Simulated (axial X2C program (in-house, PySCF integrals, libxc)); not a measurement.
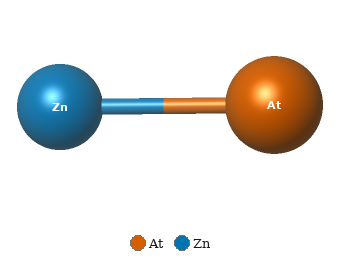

The molecule at the reference distance of 2.678 Å.

## Relativistic diatomic calculation, with input and output: AtZn

AtZn, single determinant with M_S = 1/2 and |Λ| = 0. Computed at this level: TPSS, spin-free X2C-1e, At dyall-cv3z, Zn dyall-cv3z (cores contracted) (axial X2C program (in-house, PySCF integrals, libxc)).

### Results in brief

- outcome: converged
- bond length rₑ: 2.599 Å
- ωₑ: 183.9 cm⁻¹
- energy at the minimum: −24669.05335 hartree
- depth below the fragments: 1.27 eV
- largest ⟨S²⟩ along the curve: 0.76
- hardware: 2 threads of Intel Xeon @ 2.50GHz (Skylake/Cascade Lake), 64 GiB of memory available, shared host
- wall time: 11 s (CPU time 23 s)

### Input file
```
{"zs": [85, 30], "q": 0, "bas": ["dyall-cv3z", "dyall-cv3z"], "levels": ["PBE0", "HF", "r2SCAN0", "BLYP", "TPSS"], "cc": true, "r0": 2.65, "thr": -2.0, "nmax": 140}
```

The line is the task of a batch: nuclear charges, charge, bases, the levels to run, a first guess of the distance and further settings. This report covers TPSS without spin-orbit coupling. The log is that of the reference distance 2.678 Å.

The run was one of a batch that the task file lists, launched with:
```bash
python <driver script> task.json out
```

### Output
```
spin-free X2C-1e  TPSS
basis functions 256  fitting functions 1384  grid points 5802
iter        total energy     max residual
   1     -24669.048369541     2.58e-01
   2     -24669.048939918     3.49e-02
   3     -24669.037089058     7.46e-02
   4     -24669.052496496     5.06e-03
   5     -24669.052659335     2.43e-03
   6     -24669.052706277     5.14e-04
   7     -24669.052714161     1.09e-04
   8     -24669.052714238     2.74e-05
   9     -24669.052714271     5.28e-06
  10     -24669.052714271     9.54e-07
converged
one-electron -34729.33343976  Coulomb 10048.76621754  exact exchange 0.00000000  xc functional -492.36969214  nuclear repulsion 503.88420009
```

### The points of the curve

```tsv
R (Å)	E (hartree)	dipole (D; origin at the first atom, positive when the second is positive)	highest filled (eV)	lowest empty (eV)
2.437	−24669.049652	1.26	−5.23	−4.08
2.517	−24669.052513	1.55	−5.33	−4.22
2.598	−24669.053346	1.83	−5.44	−4.35
2.678	−24669.052714	2.09	−5.53	−4.48
2.772	−24669.050713	2.38	−5.64	−4.62
2.865	−24669.047835	2.63	−5.73	−4.75
2.986	−24669.043467	2.90	−5.84	−4.90
```

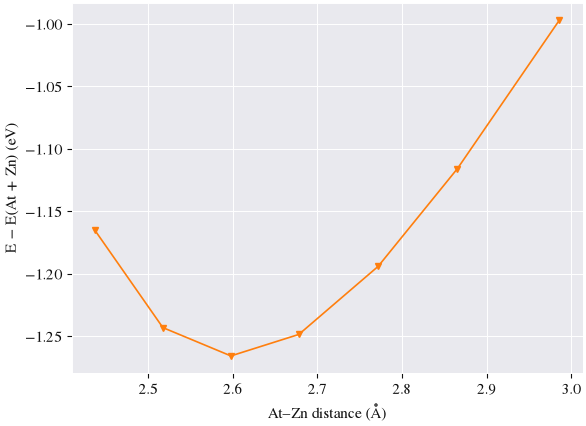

Energy at 7 bond lengths, for one set of occupations held fixed; the line joins the points. A polynomial of degree 5 through 7 points gives rₑ = 2.599 Å, ωₑ = 183.9 cm⁻¹, ωₑxₑ = 0.71 cm⁻¹ and Bₑ = 0.05094 cm⁻¹. The minimum lies 1.27 eV below At + Zn, each computed as one determinant at the same level.

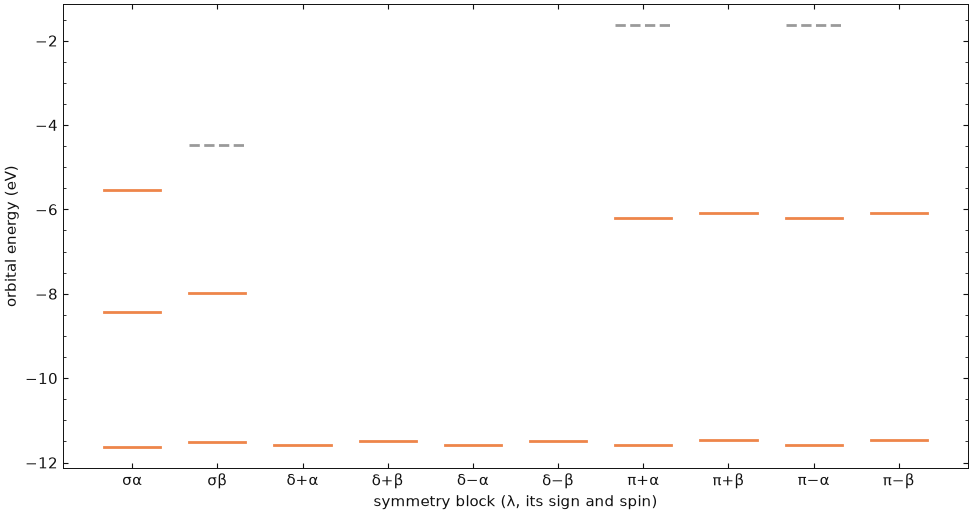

Orbital energies near the frontier at 2.68 Å, filled (solid) and empty (dashed); a label such as π−α means λ = −1 and α spin. The highest filled orbital (σα; 40 % Zn s, 33 % At p) lies at −5.53 eV, the lowest empty one (σβ; 48 % Zn s, 29 % At p) at −4.48 eV.
